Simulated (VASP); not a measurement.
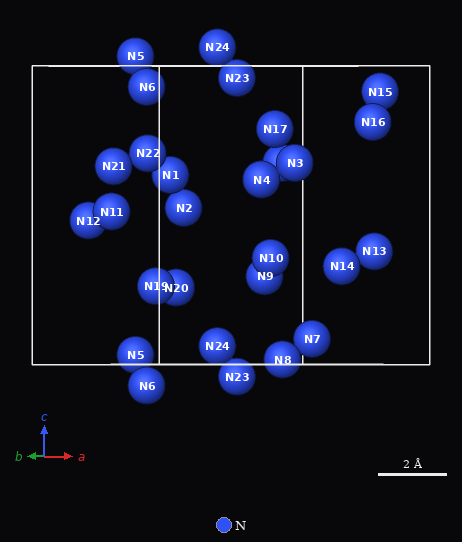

**Figure 1.** The starting structure (spheres-only view of the cell of the calculation, seen at an oblique angle; atoms are numbered from 1 in the order of the input).

## Molecular dynamics, with input and output: N (part 1 of 6)

System: N (disordered cell, 24 atoms in the cell).
Method: Kohn-Sham DFT of a periodic cell, PBE with D3(BJ), VASP PAW PBE potentials, recommended, no spin polarisation (VASP 6.6.1).

It belongs to a series of runs on one base structure; here: dynamics from the last frame of the run before.

**INCAR**
```
ALGO     = Normal         # electronic algorithm
EDIFF    = 1E-5           # SCF threshold, eV
ENCUT    = 520            # plane-wave cutoff, eV
GGA      = PE             # functional
IBRION   = 0              # ionic algorithm
ISIF     = 2              # what is computed and relaxed
ISMEAR   = -1             # smearing method
ISYM     = 0            
IVDW     = 12             # dispersion correction
LANGEVIN_GAMMA= 20           
LASPH    = True           # aspherical terms in the spheres
LCHARG   = True           # write CHGCAR
LREAL    = Auto         
LWAVE    = False          # write WAVECAR
MDALGO   = 3            
NBANDS   = 78             # bands
NELM     = 100            # most SCF steps
NELMIN   = 4            
NSW      = 40             # ionic steps
POTIM    = 1.0            # step
PREC     = Accurate       # precision mode
RANDOM_SEED= 180288 0 0   
SIGMA    = 0.02           # smearing width, eV
TEBEG    = 400.0        
TEEND    = 400.0
```

**KPOINTS**
```
k-points
0
Gamma
  1 1 1
```

**POSCAR**
```
N
1.0
    8.8620950000      0.0000000000      0.0000000000
    0.0000000000      8.8620950000      0.0000000000
    0.0000000000      0.0000000000      8.8620950000
N
24
Direct
    0.4858089200      0.9470398900      0.6350805200
    0.5420265300      0.9627022600      0.5246175200
    0.6860643400      0.3940106000      0.6751025300
    0.5855638800      0.4436301500      0.6196167600
    0.2689487000      0.7602540800      1.0322440000
    0.2755546200      0.6866579500      0.9295481100
    0.7784910000      0.4546313200      0.0860556900
    0.6714655000      0.4596913400      0.0169116800
    0.7681289300      0.8069233400      0.2957354400
    0.7411105400      0.7010241900      0.3570746200
    0.1708686900      0.7396954200      0.5124651800
    0.1392476300      0.8556133200      0.4822825700
    0.8797589400      0.1800402600      0.3786090500
    0.7675944900      0.1980299700      0.3288461300
   -0.1118675700      0.1517668600     -0.0858677100
   -0.1624738300      0.1022427300     -0.1880227700
    0.7585089400      0.7049816200      0.7889121100
    0.7932304000      0.7288520100      0.6752414500
    0.1821349200      0.4142241200      0.2623410900
    0.2887525700      0.4819012800      0.2577014400
    0.0120744700      0.3858089700      0.6636534900
    0.1285159100      0.3651543800      0.7070445200
    0.3517719300      0.1375571500      0.9592480100
    0.2855001600      0.1504930700      1.0615509600
```

Hardware: 1 thread of Intel Xeon @ 2.50GHz (Skylake/Cascade Lake), 128 GiB of memory available, shared host.

Run as:
```bash
cat potpaw_PBE.64/N/POTCAR > POTCAR
mpirun -np 1 vasp_gam > vasp.out
```

**OSZICAR**
```
N       E                     dE             d eps       ncg     rms          rms(c)
DAV:   1     0.114409354290E+04    0.11441E+04   -0.60222E+04   164   0.136E+03
DAV:   2    -0.571750552336E+02   -0.12013E+04   -0.11762E+04   216   0.318E+02
DAV:   3    -0.205760889634E+03   -0.14859E+03   -0.14770E+03   176   0.122E+02
DAV:   4    -0.209436483307E+03   -0.36756E+01   -0.36537E+01   200   0.221E+01
DAV:   5    -0.209560452360E+03   -0.12397E+00   -0.12391E+00   248   0.324E+00    0.275E+01
DAV:   6    -0.201325699497E+03    0.82348E+01   -0.12221E+01   186   0.117E+01    0.158E+01
DAV:   7    -0.199420916127E+03    0.19048E+01   -0.87984E+00   200   0.100E+01    0.419E+00
DAV:   8    -0.199361776607E+03    0.59140E-01   -0.83034E-01   192   0.329E+00    0.736E-01
DAV:   9    -0.199358092829E+03    0.36838E-02   -0.32851E-02   200   0.656E-01    0.312E-01
DAV:  10    -0.199357398412E+03    0.69442E-03   -0.21812E-03   192   0.241E-01    0.105E-01
DAV:  11    -0.199357046653E+03    0.35176E-03   -0.52285E-04   208   0.118E-01    0.414E-02
DAV:  12    -0.199356896672E+03    0.14998E-03   -0.24545E-04   192   0.801E-02    0.333E-02
DAV:  13    -0.199356772191E+03    0.12448E-03   -0.73050E-05   200   0.699E-02    0.166E-02
DAV:  14    -0.199356763886E+03    0.83049E-05   -0.66284E-05   200   0.365E-02
      1 T=   398. E= -.19911508E+03 F= -.20034981E+03 E0= -.20034981E+03  EK= 0.12347E+01 SP= 0.00E+00 SK= 0.00E+00
       N       E                     dE             d eps       ncg     rms          rms(c)
DAV:   1    -0.199353747860E+03    0.30243E-02   -0.73536E+00   156   0.111E+01    0.787E-01
DAV:   2    -0.199361286585E+03   -0.75387E-02   -0.16490E-01   200   0.180E+00    0.615E-01
DAV:   3    -0.199357487057E+03    0.37995E-02   -0.13499E-02   194   0.547E-01    0.356E-01
DAV:   4    -0.199357114358E+03    0.37270E-03   -0.31678E-03   200   0.261E-01    0.170E-01
DAV:   5    -0.199357119436E+03   -0.50779E-05   -0.32617E-04   200   0.853E-02    0.546E-02
DAV:   6    -0.199357128077E+03   -0.86405E-05   -0.44241E-05   184   0.305E-02
      2 T=   402. E= -.19910343E+03 F= -.20035028E+03 E0= -.20035028E+03  EK= 0.12468E+01 SP= 0.00E+00 SK= 0.00E+00
       N       E                     dE             d eps       ncg     rms          rms(c)
DAV:   1    -0.199308576916E+03    0.48543E-01   -0.80710E-01   184   0.422E+00    0.381E-01
DAV:   2    -0.199313318462E+03   -0.47415E-02   -0.66427E-02   200   0.110E+00    0.278E-01
DAV:   3    -0.199312772045E+03    0.54642E-03   -0.29688E-03   208   0.221E-01    0.195E-01
DAV:   4    -0.199312565556E+03    0.20649E-03   -0.67709E-04   200   0.123E-01    0.869E-02
DAV:   5    -0.199312548886E+03    0.16670E-04   -0.19709E-04   192   0.670E-02    0.214E-02
DAV:   6    -0.199312549450E+03   -0.56472E-06   -0.16559E-05   160   0.206E-02
      3 T=   384. E= -.19911395E+03 F= -.20030588E+03 E0= -.20030588E+03  EK= 0.11919E+01 SP= 0.00E+00 SK= 0.00E+00
       N       E                     dE             d eps       ncg     rms          rms(c)
DAV:   1    -0.199252920255E+03    0.59629E-01   -0.49694E-01   200   0.361E+00    0.385E-01
DAV:   2    -0.199257563930E+03   -0.46437E-02   -0.54884E-02   192   0.993E-01    0.243E-01
DAV:   3    -0.199257285497E+03    0.27843E-03   -0.12936E-03   232   0.157E-01    0.176E-01
DAV:   4    -0.199257179153E+03    0.10634E-03   -0.39494E-04   192   0.903E-02    0.832E-02
DAV:   5    -0.199257171334E+03    0.78190E-05   -0.11092E-04   200   0.501E-02    0.276E-02
DAV:   6    -0.199257173534E+03   -0.22000E-05   -0.10959E-05   136   0.168E-02
      4 T=   359. E= -.19913601E+03 F= -.20025066E+03 E0= -.20025066E+03  EK= 0.11147E+01 SP= 0.00E+00 SK= 0.00E+00
       N       E                     dE             d eps       ncg     rms          rms(c)
DAV:   1    -0.199209780412E+03    0.47391E-01   -0.32553E-01   192   0.313E+00    0.307E-01
DAV:   2    -0.199213659030E+03   -0.38786E-02   -0.43323E-02   200   0.896E-01    0.198E-01
DAV:   3    -0.199213486797E+03    0.17223E-03   -0.10959E-03   216   0.136E-01    0.146E-01
DAV:   4    -0.199213395569E+03    0.91228E-04   -0.28817E-04   200   0.863E-02    0.674E-02
DAV:   5    -0.199213390586E+03    0.49832E-05   -0.11859E-04   192   0.518E-02    0.241E-02
DAV:   6    -0.199213391664E+03   -0.10785E-05   -0.88000E-06   144   0.150E-02
      5 T=   347. E= -.19912941E+03 F= -.20020695E+03 E0= -.20020695E+03  EK= 0.10775E+01 SP= 0.00E+00 SK= 0.00E+00
       N       E                     dE             d eps       ncg     rms          rms(c)
DAV:   1    -0.199214799917E+03   -0.14093E-02   -0.45953E-01   184   0.343E+00    0.328E-01
DAV:   2    -0.199218648790E+03   -0.38489E-02   -0.45345E-02   192   0.892E-01    0.211E-01
DAV:   3    -0.199218442024E+03    0.20677E-03   -0.13714E-03   224   0.149E-01    0.150E-01
DAV:   4    -0.199218360341E+03    0.81683E-04   -0.27243E-04   192   0.762E-02    0.752E-02
DAV:   5    -0.199218346330E+03    0.14011E-04   -0.10211E-04   192   0.474E-02    0.212E-02
DAV:   6    -0.199218348526E+03   -0.21962E-05   -0.12313E-05   152   0.156E-02
      6 T=   360. E= -.19909396E+03 F= -.20021196E+03 E0= -.20021196E+03  EK= 0.11180E+01 SP= 0.00E+00 SK= 0.00E+00
       N       E                     dE             d eps       ncg     rms          rms(c)
DAV:   1    -0.199271020940E+03   -0.52675E-01   -0.37438E-01   200   0.322E+00    0.275E-01
DAV:   2    -0.199274839937E+03   -0.38190E-02   -0.44346E-02   184   0.893E-01    0.182E-01
DAV:   3    -0.199274661920E+03    0.17802E-03   -0.13467E-03   216   0.149E-01    0.128E-01
DAV:   4    -0.199274590047E+03    0.71873E-04   -0.23505E-04   184   0.753E-02    0.642E-02
DAV:   5    -0.199274580553E+03    0.94945E-05   -0.10320E-04   200   0.491E-02    0.183E-02
DAV:   6    -0.199274581722E+03   -0.11697E-05   -0.10761E-05   128   0.166E-02
      7 T=   392. E= -.19905236E+03 F= -.20026810E+03 E0= -.20026810E+03  EK= 0.12157E+01 SP= 0.00E+00 SK= 0.00E+00
       N       E                     dE             d eps       ncg     rms          rms(c)
DAV:   1    -0.199325215469E+03   -0.50635E-01   -0.32417E-01   188   0.319E+00    0.273E-01
DAV:   2    -0.199329365953E+03   -0.41505E-02   -0.46421E-02   192   0.912E-01    0.193E-01
DAV:   3    -0.199329197937E+03    0.16802E-03   -0.11468E-03   224   0.138E-01    0.141E-01
DAV:   4    -0.199329104088E+03    0.93848E-04   -0.27564E-04   192   0.779E-02    0.728E-02
DAV:   5    -0.199329093246E+03    0.10842E-04   -0.10429E-04   200   0.487E-02    0.230E-02
DAV:   6    -0.199329094684E+03   -0.14381E-05   -0.99788E-06   136   0.158E-02
      8 T=   434. E= -.19897519E+03 F= -.20032253E+03 E0= -.20032253E+03  EK= 0.13473E+01 SP= 0.00E+00 SK= 0.00E+00
       N       E                     dE             d eps       ncg     rms          rms(c)
DAV:   1    -0.199340983841E+03   -0.11891E-01   -0.40155E-01   186   0.355E+00    0.310E-01
DAV:   2    -0.199346623688E+03   -0.56398E-02   -0.62342E-02   200   0.103E+00    0.215E-01
DAV:   3    -0.199346396119E+03    0.22757E-03   -0.15769E-03   218   0.151E-01    0.158E-01
DAV:   4    -0.199346246801E+03    0.14932E-03   -0.41159E-04   200   0.927E-02    0.749E-02
DAV:   5    -0.199346234420E+03    0.12381E-04   -0.13181E-04   178   0.525E-02    0.238E-02
DAV:   6    -0.199346235633E+03   -0.12131E-05   -0.88985E-06   152   0.156E-02
      9 T=   480. E= -.19884894E+03 F= -.20033947E+03 E0= -.20033947E+03  EK= 0.14905E+01 SP= 0.00E+00 SK= 0.00E+00
       N       E                     dE             d eps       ncg     rms          rms(c)
DAV:   1    -0.199242591039E+03    0.10364E+00   -0.36920E-01   188   0.362E+00    0.326E-01
DAV:   2    -0.199248222858E+03   -0.56318E-02   -0.62023E-02   192   0.106E+00    0.226E-01
DAV:   3    -0.199248015670E+03    0.20719E-03   -0.16720E-03   232   0.163E-01    0.165E-01
DAV:   4    -0.199247892202E+03    0.12347E-03   -0.37524E-04   192   0.867E-02    0.829E-02
DAV:   5    -0.199247881952E+03    0.10250E-04   -0.12082E-04   200   0.519E-02    0.289E-02
DAV:   6    -0.199247882921E+03   -0.96868E-06   -0.12016E-05   136   0.185E-02
     10 T=   465. E= -.19879872E+03 F= -.20024086E+03 E0= -.20024086E+03  EK= 0.14421E+01 SP= 0.00E+00 SK= 0.00E+00
       N       E                     dE             d eps       ncg     rms          rms(c)
DAV:   1    -0.199077588686E+03    0.17029E+00   -0.46272E-01   178   0.359E+00    0.361E-01
DAV:   2    -0.199083242425E+03   -0.56537E-02   -0.63297E-02   200   0.104E+00    0.246E-01
DAV:   3    -0.199082952022E+03    0.29040E-03   -0.15745E-03   208   0.166E-01    0.176E-01
DAV:   4    -0.199082834268E+03    0.11775E-03   -0.44043E-04   200   0.908E-02    0.906E-02
DAV:   5    -0.199082824945E+03    0.93236E-05   -0.13353E-04   200   0.551E-02    0.333E-02
DAV:   6    -0.199082826351E+03   -0.14060E-05   -0.18521E-05   152   0.207E-02
     11 T=   414. E= -.19879214E+03 F= -.20007551E+03 E0= -.20007551E+03  EK= 0.12834E+01 SP= 0.00E+00 SK= 0.00E+00
       N       E                     dE             d eps       ncg     rms          rms(c)
DAV:   1    -0.199003130403E+03    0.79695E-01   -0.71277E-01   168   0.397E+00    0.390E-01
DAV:   2    -0.199008183920E+03   -0.50535E-02   -0.64837E-02   208   0.103E+00    0.284E-01
DAV:   3    -0.199007597909E+03    0.58601E-03   -0.24199E-03   216   0.190E-01    0.197E-01
DAV:   4    -0.199007407223E+03    0.19069E-03   -0.61590E-04   200   0.115E-01    0.108E-01
DAV:   5    -0.199007384298E+03    0.22925E-04   -0.24274E-04   192   0.697E-02    0.341E-02
DAV:   6    -0.199007387321E+03   -0.30230E-05   -0.35272E-05   184   0.227E-02
     12 T=   391. E= -.19878608E+03 F= -.19999986E+03 E0= -.19999986E+03  EK= 0.12138E+01 SP= 0.00E+00 SK= 0.00E+00
       N       E                     dE             d eps       ncg     rms          rms(c)
DAV:   1    -0.199136661051E+03   -0.12928E+00   -0.54300E-01   156   0.376E+00    0.342E-01
DAV:   2    -0.199141632619E+03   -0.49716E-02   -0.56790E-02   200   0.101E+00    0.225E-01
DAV:   3    -0.199141367682E+03    0.26494E-03   -0.15917E-03   218   0.167E-01    0.160E-01
DAV:   4    -0.199141249954E+03    0.11773E-03   -0.43345E-04   208   0.931E-02    0.806E-02
DAV:   5    -0.199141235338E+03    0.14616E-04   -0.13520E-04   192   0.541E-02    0.268E-02
DAV:   6    -0.199141237645E+03   -0.23076E-05   -0.13561E-05   152   0.173E-02
     13 T=   448. E= -.19874249E+03 F= -.20013368E+03 E0= -.20013368E+03  EK= 0.13912E+01 SP= 0.00E+00 SK= 0.00E+00
       N       E                     dE             d eps       ncg     rms          rms(c)
DAV:   1    -0.199303976390E+03   -0.16274E+00   -0.41386E-01   156   0.368E+00    0.353E-01
DAV:   2    -0.199310275742E+03   -0.62994E-02   -0.66466E-02   200   0.109E+00    0.230E-01
DAV:   3    -0.199310072392E+03    0.20335E-03   -0.11584E-03   210   0.135E-01    0.177E-01
DAV:   4    -0.199309950997E+03    0.12139E-03   -0.29529E-04   200   0.784E-02    0.869E-02
DAV:   5    -0.199309941627E+03    0.93701E-05   -0.11414E-04   200   0.485E-02    0.236E-02
DAV:   6    -0.199309942917E+03   -0.12903E-05   -0.89422E-06   144   0.151E-02
     14 T=   532. E= -.19865108E+03 F= -.20030239E+03 E0= -.20030239E+03  EK= 0.16513E+01 SP= 0.00E+00 SK= 0.00E+00
       N       E                     dE             d eps       ncg     rms          rms(c)
DAV:   1    -0.199360963746E+03   -0.51022E-01   -0.37070E-01   184   0.362E+00    0.339E-01
DAV:   2    -0.199367041877E+03   -0.60781E-02   -0.65900E-02   200   0.108E+00    0.220E-01
DAV:   3    -0.199366898798E+03    0.14308E-03   -0.17310E-03   248   0.154E-01    0.160E-01
DAV:   4    -0.199366777005E+03    0.12179E-03   -0.38404E-04   200   0.906E-02    0.733E-02
DAV:   5    -0.199366775814E+03    0.11913E-05   -0.11381E-04   208   0.474E-02    0.261E-02
DAV:   6    -0.199366776573E+03   -0.75850E-06   -0.62712E-06   144   0.129E-02
     15 T=   577. E= -.19857010E+03 F= -.20035919E+03 E0= -.20035919E+03  EK= 0.17891E+01 SP= 0.00E+00 SK= 0.00E+00
       N       E                     dE             d eps       ncg     rms          rms(c)
DAV:   1    -0.199247361711E+03    0.11941E+00   -0.32061E-01   200   0.366E+00    0.345E-01
DAV:   2    -0.199254416768E+03   -0.70551E-02   -0.75895E-02   178   0.114E+00    0.214E-01
DAV:   3    -0.199254249682E+03    0.16709E-03   -0.20530E-03   240   0.173E-01    0.154E-01
DAV:   4    -0.199254121620E+03    0.12806E-03   -0.51936E-04   178   0.979E-02    0.750E-02
DAV:   5    -0.199254115124E+03    0.64963E-05   -0.10542E-04   208   0.475E-02    0.381E-02
DAV:   6    -0.199254115456E+03   -0.33200E-06   -0.16057E-05   154   0.187E-02
     16 T=   556. E= -.19852169E+03 F= -.20024657E+03 E0= -.20024657E+03  EK= 0.17249E+01 SP= 0.00E+00 SK= 0.00E+00
       N       E                     dE             d eps       ncg     rms          rms(c)
DAV:   1    -0.199067577793E+03    0.18654E+00   -0.71134E-01   172   0.422E+00    0.384E-01
DAV:   2    -0.199073922437E+03   -0.63446E-02   -0.75693E-02   200   0.117E+00    0.257E-01
DAV:   3    -0.199073624632E+03    0.29780E-03   -0.24232E-03   232   0.192E-01    0.179E-01
DAV:   4    -0.199073477093E+03    0.14754E-03   -0.61625E-04   200   0.103E-01    0.793E-02
DAV:   5    -0.199073464173E+03    0.12920E-04   -0.15278E-04   208   0.550E-02    0.299E-02
DAV:   6    -0.199073466552E+03   -0.23788E-05   -0.14728E-05   152   0.178E-02
     17 T=   502. E= -.19850750E+03 F= -.20006589E+03 E0= -.20006589E+03  EK= 0.15584E+01 SP= 0.00E+00 SK= 0.00E+00
       N       E                     dE             d eps       ncg     rms          rms(c)
DAV:   1    -0.198925847157E+03    0.14762E+00   -0.56933E-01   200   0.374E+00    0.391E-01
DAV:   2    -0.198931293729E+03   -0.54466E-02   -0.63294E-02   192   0.103E+00    0.244E-01
DAV:   3    -0.198931014340E+03    0.27939E-03   -0.14673E-03   216   0.166E-01    0.170E-01
DAV:   4    -0.198930941029E+03    0.73311E-04   -0.32053E-04   184   0.837E-02    0.926E-02
DAV:   5    -0.198930922905E+03    0.18125E-04   -0.12116E-04   200   0.540E-02    0.286E-02
DAV:   6    -0.198930927276E+03   -0.43717E-05   -0.19134E-05   152   0.195E-02
     18 T=   453. E= -.19851904E+03 F= -.19992335E+03 E0= -.19992335E+03  EK= 0.14043E+01 SP= 0.00E+00 SK= 0.00E+00
       N       E                     dE             d eps       ncg     rms          rms(c)
DAV:   1    -0.198949822312E+03   -0.18899E-01   -0.71786E-01   184   0.401E+00    0.381E-01
DAV:   2    -0.198955367222E+03   -0.55449E-02   -0.63875E-02   192   0.104E+00    0.244E-01
DAV:   3    -0.198955083545E+03    0.28368E-03   -0.18531E-03   224   0.174E-01    0.177E-01
DAV:   4    -0.198954978853E+03    0.10469E-03   -0.34814E-04   192   0.866E-02    0.929E-02
DAV:   5    -0.198954954412E+03    0.24441E-04   -0.15587E-04   192   0.602E-02    0.256E-02
DAV:   6    -0.198954957313E+03   -0.29004E-05   -0.21929E-05   152   0.214E-02
     19 T=   471. E= -.19848697E+03 F= -.19994726E+03 E0= -.19994726E+03  EK= 0.14603E+01 SP= 0.00E+00 SK= 0.00E+00
       N       E                     dE             d eps       ncg     rms          rms(c)
DAV:   1    -0.199115570407E+03   -0.16062E+00   -0.58013E-01   200   0.386E+00    0.384E-01
DAV:   2    -0.199121281799E+03   -0.57114E-02   -0.65379E-02   178   0.107E+00    0.243E-01
DAV:   3    -0.199121043184E+03    0.23861E-03   -0.18999E-03   216   0.171E-01    0.179E-01
DAV:   4    -0.199120935751E+03    0.10743E-03   -0.32438E-04   186   0.810E-02    0.911E-02
DAV:   5    -0.199120917585E+03    0.18167E-04   -0.13946E-04   208   0.550E-02    0.260E-02
DAV:   6    -0.199120919666E+03   -0.20812E-05   -0.18332E-05   146   0.201E-02
     20 T=   526. E= -.19848088E+03 F= -.20011309E+03 E0= -.20011309E+03  EK= 0.16322E+01 SP= 0.00E+00 SK= 0.00E+00
       N       E                     dE             d eps       ncg     rms          rms(c)
DAV:   1    -0.199289178942E+03   -0.16826E+00   -0.40285E-01   188   0.368E+00    0.339E-01
```

The PBE+D3(BJ) dynamics run behind this (24 atoms in its input) took 46 min on one MPI rank of Intel Xeon Platinum 8259CL (Skylake/Cascade Lake). The machine was shared with other jobs, which can slow a run.
